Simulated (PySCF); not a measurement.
# ethylidifluoroborane (C₂H₅BF₂): core binding energies at several levels of theory

Aim: compute the core binding energies of ethylidifluoroborane (C₂H₅BF₂) (`CCB(F)F`) at several levels, and see how far they spread and what each costs.

Computed with PySCF 2.14.0, with density-fitted response routines of our own, on a single molecule in the gas phase. Atoms are numbered from 0 throughout.

**1. The molecule as given**

10 atoms, charge 0, multiplicity 1; geometry from: GFN2-xTB. The atoms were then displaced at random by about 0.01 Å, so the start is not that level's minimum.

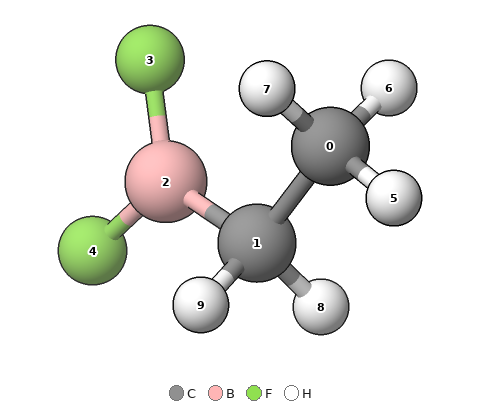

The starting geometry (carbon grey, boron pink, fluorine green, hydrogen white), atoms numbered.

**2. Relaxing the molecule at PBE0-D3(BJ)/def2-SVP**

The job: settings as JSON, then the geometry in Å.

```
{"job": {"xc": "PBE0", "basis": "def2-SVP", "d3": "d3bj", "grid": 1, "shake": 0.01, "kind": "geom"}, "charge": 0, "multiplicity": 1}
C     -1.179450    -0.249280    -0.078180
C      0.101620     0.567580    -0.135060
B      1.382250    -0.258860     0.212460
F      1.434250    -1.536210     0.518860
F      2.601840     0.281160     0.228190
H     -2.047380     0.414520    -0.347870
H     -1.153440    -1.061920    -0.775510
H     -1.349040    -0.615020     0.910980
H      0.226420     1.012230    -1.109750
H      0.033360     1.424850     0.554830
```

The run is started by

```bash
$ OMP_NUM_THREADS=1 python probes_run.py task.json out
```

This one command runs all jobs of the session in turn.

Standard output:

```text
step   0  E = -303.34191628  max force = 0.038576
step   1  E = -303.34462682  max force = 0.012197
step   2  E = -303.34542791  max force = 0.010973
step   3  E = -303.34604089  max force = 0.004733
step   4  E = -303.34615806  max force = 0.002642
step   5  E = -303.34621054  max force = 0.000671
step   6  E = -303.34624659  max force = 0.000759
step   7  E = -303.34628446  max force = 0.001283
step   8  E = -303.34634174  max force = 0.001671
step   9  E = -303.34636774  max force = 0.001096
step  10  E = -303.34638647  max force = 0.000800
step  11  E = -303.34638976  max force = 0.001145
step  12  E = -303.34640271  max force = 0.000819
step  13  E = -303.34641098  max force = 0.000481
step  14  E = -303.34641724  max force = 0.000443
optimisation converged
```

Wall time 66 s (1 thread of Arm Neoverse N1, shared host); peak memory 0.39 GiB.

Relaxation path:

```csv
step,energy from step 0 (eV),largest force component (eV/Å)
0,0.0000,1.9837
1,-0.0738,0.6272
2,-0.0956,0.5643
3,-0.1122,0.2434
4,-0.1154,0.1359
5,-0.1169,0.0345
6,-0.1178,0.0390
7,-0.1189,0.0660
8,-0.1204,0.0859
9,-0.1211,0.0564
10,-0.1216,0.0411
11,-0.1217,0.0589
12,-0.1221,0.0421
13,-0.1223,0.0247
14,-0.1225,0.0228
```

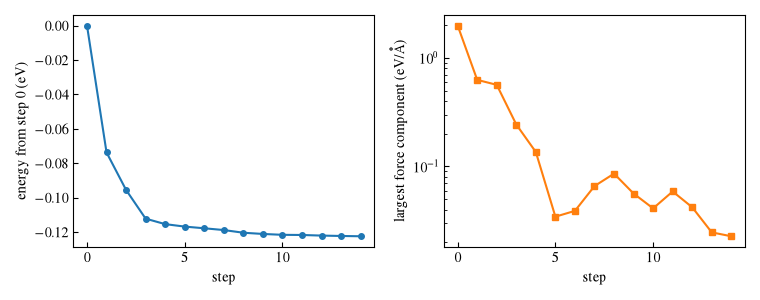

Energy and force, step by step.

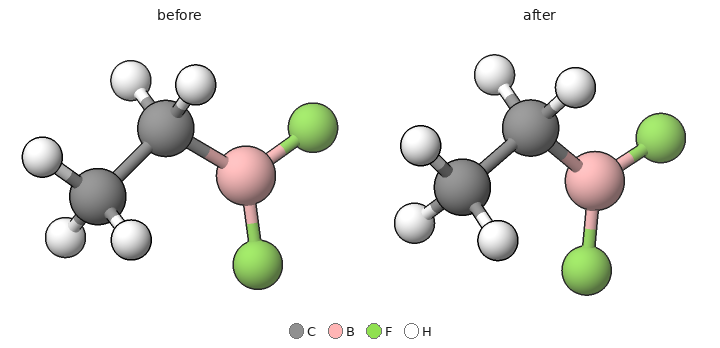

The geometry before (left) and after (right).

Close pairs (by a distance rule), those that changed most:

| bond | before (Å) | after (Å) | change (Å) |
| --- | --- | --- | --- |
| C0–H7 | 1.068 | 1.101 | +0.032 |
| C0–H6 | 1.071 | 1.101 | +0.030 |
| C1–H8 | 1.079 | 1.107 | +0.028 |
| C0–H5 | 1.125 | 1.100 | -0.025 |
| B2–F4 | 1.334 | 1.322 | -0.011 |
| B2–F3 | 1.315 | 1.322 | +0.008 |
| C1–B2 | 1.563 | 1.560 | -0.003 |
| C1–H9 | 1.103 | 1.105 | +0.003 |

The final coordinates are the input of the step that follows.

```csv
at the end point,value
point group (found at 0.08 Å tolerance),C1
"rotational constants (GHz, main isotopes)","8.884, 3.459, 2.570"
dipole moment (D),1.58
```

**3. X-ray photoelectron lines: SCAN, X2C**

The job: settings as JSON, then the geometry in Å.

```
{"job": {"kind": "xps"}, "charge": 0, "multiplicity": 1}
C     -1.210067    -0.088782     0.068622
C      0.162618     0.553181    -0.078950
B      1.377789    -0.422842    -0.002851
F      1.235004    -1.734362     0.086785
F      2.622142     0.023746    -0.032678
H     -2.016605     0.658476     0.030648
H     -1.397942    -0.820380    -0.731950
H     -1.301911    -0.628065     1.023631
H      0.251966     1.086707    -1.044241
H      0.326570     1.343501     0.675773
```

With the program's defaults for keys left out, this is: delta-SCF UKS SCAN, pcX-2 on the ionised atom, pcseg-1 elsewhere, spin-free X2C.

Standard output:

```text
ground state, core basis on atom 0 (C), 126 functions
  cycle   1  E = -303.87220912  |g| = 6.69e-01
  cycle   2  E = -303.77316496  |g| = 1.02e+00
  cycle   3  E = -303.95731791  |g| = 9.21e-02
  cycle   4  E = -303.95893016  |g| = 3.01e-02
  cycle   5  E = -303.95913141  |g| = 6.19e-03
  cycle   6  E = -303.95913728  |g| = 2.40e-03
  cycle   7  E = -303.95913950  |g| = 9.79e-04
  cycle   8  E = -303.95913860  |g| = 3.79e-04
  E(ground) = -303.95312174 Eh
hole in C 1s of atom 0
  cycle   1  E = -292.71447653  |g| = 1.50e+00
  cycle   2  E = -292.22399807  |g| = 1.70e+00
  cycle   3  E = -293.23211892  |g| = 3.01e-01
  cycle   4  E = -293.26181736  |g| = 1.14e-01
  cycle   5  E = -293.26490286  |g| = 5.58e-02
  cycle   6  E = -293.26584456  |g| = 1.11e-02
  cycle   7  E = -293.26588086  |g| = 7.20e-03
  cycle   8  E = -293.26589961  |g| = 2.21e-03
  cycle   9  E = -293.26590289  |g| = 1.11e-03
  cycle  10  E = -293.26590312  |g| = 4.76e-04
  E(ion) = -293.25929881 Eh   <S^2> = 0.7678   hole on atom = 1.000   binding energy = 290.994 eV
ground state, core basis on atom 1 (C), 126 functions
  cycle   1  E = -303.95924802  |g| = 5.93e-02
  cycle   2  E = -303.95918431  |g| = 2.67e-02
  cycle   3  E = -303.95925413  |g| = 2.08e-02
  cycle   4  E = -303.95935704  |g| = 2.91e-03
  cycle   5  E = -303.95935803  |g| = 2.72e-04
  E(ground) = -303.95362139 Eh
hole in C 1s of atom 1
  cycle   1  E = -292.71516712  |g| = 1.51e+00
  cycle   2  E = -292.16320629  |g| = 1.75e+00
  cycle   3  E = -293.22273655  |g| = 3.61e-01
  cycle   4  E = -293.25436179  |g| = 2.25e-01
  cycle   5  E = -293.26946152  |g| = 4.24e-02
  cycle   6  E = -293.27001279  |g| = 7.42e-03
  cycle   7  E = -293.27003449  |g| = 5.21e-03
  cycle   8  E = -293.27004780  |g| = 1.89e-03
  cycle   9  E = -293.27004970  |g| = 1.25e-03
  cycle  10  E = -293.27005055  |g| = 5.98e-04
  cycle  11  E = -293.27005038  |g| = 5.14e-05
  E(ion) = -293.26342859 Eh   <S^2> = 0.7673   hole on atom = 1.000   binding energy = 290.895 eV
ground state, core basis on atom 2 (B), 126 functions
  cycle   1  E = -303.95967794  |g| = 5.94e-02
  cycle   2  E = -303.95936383  |g| = 6.19e-02
  cycle   3  E = -303.95995775  |g| = 1.95e-02
  cycle   4  E = -303.96001185  |g| = 4.53e-03
  cycle   5  E = -303.96001526  |g| = 8.83e-04
  cycle   6  E = -303.96001602  |g| = 2.86e-04
  E(ground) = -303.95673489 Eh
hole in B 1s of atom 2
  cycle   1  E = -296.25825356  |g| = 1.16e+00
  cycle   2  E = -294.49490513  |g| = 1.93e+00
  cycle   3  E = -296.48912407  |g| = 4.80e-01
  cycle   4  E = -296.60478768  |g| = 2.09e-01
  cycle   5  E = -296.62163363  |g| = 1.11e-01
  cycle   6  E = -296.62494895  |g| = 5.75e-02
  cycle   7  E = -296.62611540  |g| = 1.47e-02
  cycle   8  E = -296.62615791  |g| = 1.07e-02
  cycle   9  E = -296.62619810  |g| = 2.04e-03
  cycle  10  E = -296.62620081  |g| = 1.02e-03
  cycle  11  E = -296.62620182  |g| = 4.38e-04
  E(ion) = -296.62560973 Eh   <S^2> = 0.7720   hole on atom = 1.000   binding energy = 199.490 eV
ground state, core basis on atom 3 (F), 126 functions
  cycle   1  E = -304.00325059  |g| = 1.24e-01
  cycle   2  E = -304.00240467  |g| = 9.54e-02
  cycle   3  E = -304.00298672  |g| = 6.80e-02
  cycle   4  E = -304.00360064  |g| = 4.71e-03
  cycle   5  E = -304.00360477  |g| = 9.59e-04
  cycle   6  E = -304.00360362  |g| = 2.18e-04
  E(ground) = -304.00048449 Eh
hole in F 1s of atom 3
  cycle   1  E = -277.63644319  |g| = 2.58e+00
  cycle   2  E = -277.62047976  |g| = 2.10e+00
  cycle   3  E = -278.45877087  |g| = 4.08e-01
  cycle   4  E = -278.45984731  |g| = 3.89e-01
  cycle   5  E = -278.50869774  |g| = 4.46e-02
  cycle   6  E = -278.50924422  |g| = 2.48e-02
  cycle   7  E = -278.50956786  |g| = 2.69e-03
  cycle   8  E = -278.50957066  |g| = 8.95e-04
  cycle   9  E = -278.50957088  |g| = 4.20e-04
  E(ion) = -278.51380769 Eh   <S^2> = 0.7564   hole on atom = 1.000   binding energy = 693.528 eV
```

It took 32 s on 1 thread of Arm Neoverse N1, shared host; peak memory 0.44 GiB.

Binding energies by hole, beside the orbital energy of the ground state; the difference holds orbital relaxation and, for a density functional, its self-interaction error:

| hole | stands for | environment | ΔSCF (eV) | −ε (eV) | ⟨S²⟩ |
| --- | --- | --- | --- | --- | --- |
| C1s on C0 | C0 | methyl carbon | 290.99 | 273.6 | 0.768 |
| C1s on C1 | C1 | sp3 CH2 bonded to B | 290.89 | 273.6 | 0.767 |
| B1s on B2 | B2 | boron bonded to C, 2 F | 199.49 | 182.7 | 0.772 |
| F1s on F3 | F3, F4 | fluorine bonded to B | 693.53 | 667.1 | 0.756 |

Each hole run stands for the others of its class of like atoms.

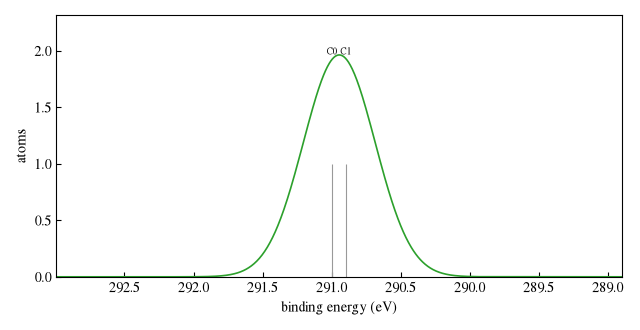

The C1s photoelectron lines, weighted by the number of atoms. Lines are broadened to a width of 0.60 eV (Gaussian).

**4. X-ray photoelectron lines: B3LYP, X2C**

Same as in step 3 but for these lines:

```diff
@@ -1,2 +1,2 @@
-{"job": {"kind": "xps"}, "charge": 0, "multiplicity": 1}
+{"job": {"kind": "xps", "xc": "B3LYP"}, "charge": 0, "multiplicity": 1}
 C     -1.210067    -0.088782     0.068622
```

With the program's defaults for keys left out, this is: delta-SCF UKS B3LYP, pcX-2 on the ionised atom, pcseg-1 elsewhere, spin-free X2C.

Standard output:

```text
ground state, core basis on atom 0 (C), 126 functions
  cycle   1  E = -303.99119662  |g| = 6.21e-01
  cycle   2  E = -303.93040148  |g| = 8.82e-01
  cycle   3  E = -304.06393518  |g| = 5.86e-02
  cycle   4  E = -304.06453325  |g| = 2.57e-02
  cycle   5  E = -304.06468074  |g| = 3.00e-03
  cycle   6  E = -304.06468306  |g| = 9.27e-04
  cycle   7  E = -304.06468401  |g| = 2.68e-04
  E(ground) = -304.06462506 Eh
hole in C 1s of atom 0
  cycle   1  E = -292.82281007  |g| = 1.51e+00
  cycle   2  E = -292.43424068  |g| = 1.64e+00
  cycle   3  E = -293.34297139  |g| = 2.45e-01
  cycle   4  E = -293.36522964  |g| = 5.98e-02
  cycle   5  E = -293.36622354  |g| = 2.86e-02
  cycle   6  E = -293.36649065  |g| = 5.26e-03
  cycle   7  E = -293.36650328  |g| = 2.25e-03
  cycle   8  E = -293.36650634  |g| = 8.43e-04
  cycle   9  E = -293.36650695  |g| = 5.29e-04
  cycle  10  E = -293.36650730  |g| = 1.36e-04
  E(ion) = -293.36646323 Eh   <S^2> = 0.7598   hole on atom = 1.000   binding energy = 291.112 eV
ground state, core basis on atom 1 (C), 126 functions
  cycle   1  E = -304.06486996  |g| = 4.14e-02
  cycle   2  E = -304.06486536  |g| = 1.16e-02
  cycle   3  E = -304.06486364  |g| = 1.17e-02
  cycle   4  E = -304.06489467  |g| = 1.23e-03
  cycle   5  E = -304.06489459  |g| = 1.81e-04
  E(ground) = -304.06477963 Eh
hole in C 1s of atom 1
  cycle   1  E = -292.82440006  |g| = 1.51e+00
  cycle   2  E = -292.39182670  |g| = 1.68e+00
  cycle   3  E = -293.34142220  |g| = 2.84e-01
  cycle   4  E = -293.36514841  |g| = 1.46e-01
  cycle   5  E = -293.37160057  |g| = 2.44e-02
  cycle   6  E = -293.37181958  |g| = 3.95e-03
  cycle   7  E = -293.37182725  |g| = 1.89e-03
  cycle   8  E = -293.37182999  |g| = 6.71e-04
  cycle   9  E = -293.37183088  |g| = 2.14e-04
  E(ion) = -293.37168936 Eh   <S^2> = 0.7592   hole on atom = 1.000   binding energy = 290.974 eV
ground state, core basis on atom 2 (B), 126 functions
  cycle   1  E = -304.06854311  |g| = 3.96e-02
  cycle   2  E = -304.06852372  |g| = 2.95e-02
  cycle   3  E = -304.06865096  |g| = 1.28e-02
  cycle   4  E = -304.06867454  |g| = 2.63e-03
  cycle   5  E = -304.06867671  |g| = 5.06e-04
  cycle   6  E = -304.06867601  |g| = 8.47e-05
  E(ground) = -304.06870355 Eh
hole in B 1s of atom 2
  cycle   1  E = -296.35240668  |g| = 1.17e+00
  cycle   2  E = -294.97267967  |g| = 1.81e+00
  cycle   3  E = -296.61332925  |g| = 4.36e-01
  cycle   4  E = -296.70726496  |g| = 1.74e-01
  cycle   5  E = -296.72032821  |g| = 7.11e-02
  cycle   6  E = -296.72183610  |g| = 3.89e-02
  cycle   7  E = -296.72234421  |g| = 5.96e-03
  cycle   8  E = -296.72235438  |g| = 4.04e-03
  cycle   9  E = -296.72235947  |g| = 7.07e-04
  cycle  10  E = -296.72236029  |g| = 3.53e-04
  E(ion) = -296.72236386 Eh   <S^2> = 0.7594   hole on atom = 1.000   binding energy = 199.904 eV
ground state, core basis on atom 3 (F), 126 functions
  cycle   1  E = -304.11553757  |g| = 8.60e-02
  cycle   2  E = -304.11527924  |g| = 5.75e-02
  cycle   3  E = -304.11552361  |g| = 3.98e-02
  cycle   4  E = -304.11574482  |g| = 2.63e-03
  cycle   5  E = -304.11574644  |g| = 3.03e-04
  E(ground) = -304.11560720 Eh
hole in F 1s of atom 3
  cycle   1  E = -277.75706446  |g| = 2.60e+00
  cycle   2  E = -277.83263151  |g| = 2.06e+00
  cycle   3  E = -278.61174637  |g| = 3.17e-01
  cycle   4  E = -278.61569434  |g| = 2.69e-01
  cycle   5  E = -278.63891863  |g| = 2.19e-02
  cycle   6  E = -278.63905916  |g| = 1.10e-02
  cycle   7  E = -278.63911988  |g| = 8.57e-04
  cycle   8  E = -278.63911992  |g| = 2.83e-04
  E(ion) = -278.63896704 Eh   <S^2> = 0.7543   hole on atom = 1.000   binding energy = 693.255 eV
```

Wall time 34 s (1 thread of Arm Neoverse N1, shared host); peak memory 0.47 GiB.

The holes in one table. −ε is the ground-state orbital energy:

| hole | stands for | environment | ΔSCF (eV) | −ε (eV) | ⟨S²⟩ |
| --- | --- | --- | --- | --- | --- |
| C1s on C0 | C0 | methyl carbon | 291.11 | 277.0 | 0.760 |
| C1s on C1 | C1 | sp3 CH2 bonded to B | 290.97 | 277.0 | 0.759 |
| B1s on B2 | B2 | boron bonded to C, 2 F | 199.90 | 186.3 | 0.759 |
| F1s on F3 | F3, F4 | fluorine bonded to B | 693.25 | 672.6 | 0.754 |

Each hole run stands for the others of its class of like atoms.

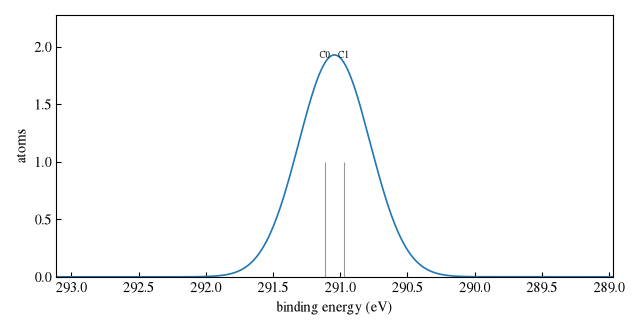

The C1s photoelectron lines, weighted by the number of atoms. Lines are broadened to a width of 0.60 eV (Gaussian).

**5. Core holes by ΔSCF: PBE0, X2C**

Same as in step 4 but for these lines:

```diff
@@ -1,2 +1,2 @@
-{"job": {"kind": "xps", "xc": "B3LYP"}, "charge": 0, "multiplicity": 1}
+{"job": {"kind": "xps", "xc": "PBE0"}, "charge": 0, "multiplicity": 1}
 C     -1.210067    -0.088782     0.068622
```

With the program's defaults for keys left out, this is: delta-SCF UKS PBE0, pcX-2 on the ionised atom, pcseg-1 elsewhere, spin-free X2C.

Standard output:

```text
ground state, core basis on atom 0 (C), 126 functions
  cycle   1  E = -303.66813746  |g| = 5.62e-01
  cycle   2  E = -303.63513027  |g| = 7.39e-01
  cycle   3  E = -303.72744776  |g| = 4.83e-02
  cycle   4  E = -303.72783187  |g| = 2.23e-02
  cycle   5  E = -303.72794558  |g| = 2.51e-03
  cycle   6  E = -303.72794724  |g| = 6.40e-04
  cycle   7  E = -303.72794805  |g| = 2.70e-04
  E(ground) = -303.72781557 Eh
hole in C 1s of atom 0
  cycle   1  E = -292.50775381  |g| = 1.51e+00
  cycle   2  E = -292.24047210  |g| = 1.52e+00
  cycle   3  E = -293.02898195  |g| = 2.33e-01
  cycle   4  E = -293.04958521  |g| = 5.04e-02
  cycle   5  E = -293.05031780  |g| = 2.41e-02
  cycle   6  E = -293.05051256  |g| = 4.63e-03
  cycle   7  E = -293.05052443  |g| = 2.18e-03
  cycle   8  E = -293.05052911  |g| = 8.37e-04
  cycle   9  E = -293.05052983  |g| = 4.31e-04
  E(ion) = -293.05040591 Eh   <S^2> = 0.7628   hole on atom = 1.000   binding energy = 290.547 eV
ground state, core basis on atom 1 (C), 126 functions
  cycle   1  E = -303.72846468  |g| = 5.77e-02
  cycle   2  E = -303.72846494  |g| = 1.06e-02
  cycle   3  E = -303.72846220  |g| = 1.10e-02
  cycle   4  E = -303.72848948  |g| = 9.12e-04
  cycle   5  E = -303.72848981  |g| = 9.99e-05
  E(ground) = -303.72831624 Eh
hole in C 1s of atom 1
  cycle   1  E = -292.50802284  |g| = 1.51e+00
  cycle   2  E = -292.20012338  |g| = 1.56e+00
  cycle   3  E = -293.02682859  |g| = 2.69e-01
  cycle   4  E = -293.04954784  |g| = 1.24e-01
  cycle   5  E = -293.05427070  |g| = 2.13e-02
  cycle   6  E = -293.05444115  |g| = 3.49e-03
  cycle   7  E = -293.05445040  |g| = 1.82e-03
  cycle   8  E = -293.05445304  |g| = 7.33e-04
  cycle   9  E = -293.05445341  |g| = 2.00e-04
  E(ion) = -293.05422639 Eh   <S^2> = 0.7622   hole on atom = 1.000   binding energy = 290.457 eV
ground state, core basis on atom 2 (B), 126 functions
  cycle   1  E = -303.73175502  |g| = 5.07e-02
  cycle   2  E = -303.73175832  |g| = 2.72e-02
  cycle   3  E = -303.73185774  |g| = 1.56e-02
  cycle   4  E = -303.73189918  |g| = 2.48e-03
  cycle   5  E = -303.73189984  |g| = 4.31e-04
  E(ground) = -303.73189160 Eh
hole in B 1s of atom 2
  cycle   1  E = -296.04274439  |g| = 1.17e+00
  cycle   2  E = -295.02562605  |g| = 1.65e+00
  cycle   3  E = -296.32243734  |g| = 3.98e-01
  cycle   4  E = -296.40154392  |g| = 1.39e-01
  cycle   5  E = -296.41025405  |g| = 5.32e-02
  cycle   6  E = -296.41114996  |g| = 3.00e-02
  cycle   7  E = -296.41145072  |g| = 4.44e-03
  cycle   8  E = -296.41145970  |g| = 2.95e-03
  cycle   9  E = -296.41146331  |g| = 8.23e-04
  cycle  10  E = -296.41146396  |g| = 3.36e-04
  E(ion) = -296.41142323 Eh   <S^2> = 0.7646   hole on atom = 1.000   binding energy = 199.200 eV
ground state, core basis on atom 3 (F), 126 functions
  cycle   1  E = -303.77933006  |g| = 1.12e-01
  cycle   2  E = -303.77915470  |g| = 5.02e-02
  cycle   3  E = -303.77918211  |g| = 4.84e-02
  cycle   4  E = -303.77951425  |g| = 1.86e-03
  cycle   5  E = -303.77951527  |g| = 2.63e-04
  E(ground) = -303.77937677 Eh
hole in F 1s of atom 3
  cycle   1  E = -277.44050240  |g| = 2.59e+00
  cycle   2  E = -277.60623167  |g| = 1.95e+00
  cycle   3  E = -278.30435290  |g| = 2.83e-01
  cycle   4  E = -278.30983408  |g| = 2.22e-01
  cycle   5  E = -278.32576804  |g| = 1.78e-02
  cycle   6  E = -278.32586090  |g| = 8.55e-03
  cycle   7  E = -278.32589765  |g| = 7.99e-04
  cycle   8  E = -278.32589731  |g| = 2.79e-04
  E(ion) = -278.32574099 Eh   <S^2> = 0.7549   hole on atom = 1.000   binding energy = 692.629 eV
```

It took 33 s on 1 thread of Arm Neoverse N1, shared host; peak memory 0.47 GiB.

Binding energies by hole, beside the orbital energy of the ground state; the difference holds orbital relaxation and, for a density functional, its self-interaction error:

```csv
hole,stands for,environment,ΔSCF (eV),−ε (eV),⟨S²⟩
C1s on C0,C0,methyl carbon,290.55,278.3,0.763
C1s on C1,C1,sp3 CH2 bonded to B,290.46,278.3,0.762
B1s on B2,B2,"boron bonded to C, 2 F",199.20,187.2,0.765
F1s on F3,"F3, F4",fluorine bonded to B,692.63,674.9,0.755
```

Each hole run stands for the others of its class of like atoms.

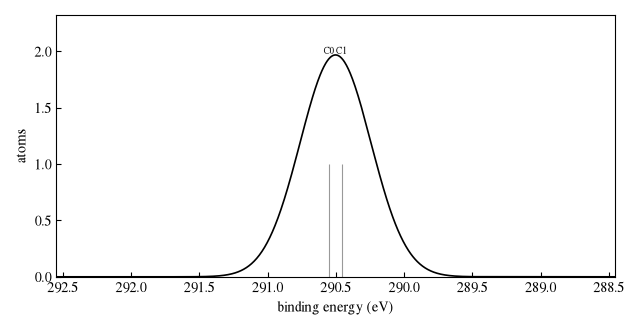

The C1s photoelectron lines, weighted by the number of atoms. Lines are broadened to a width of 0.60 eV (Gaussian).

(Part 1 of 3 ends here.)
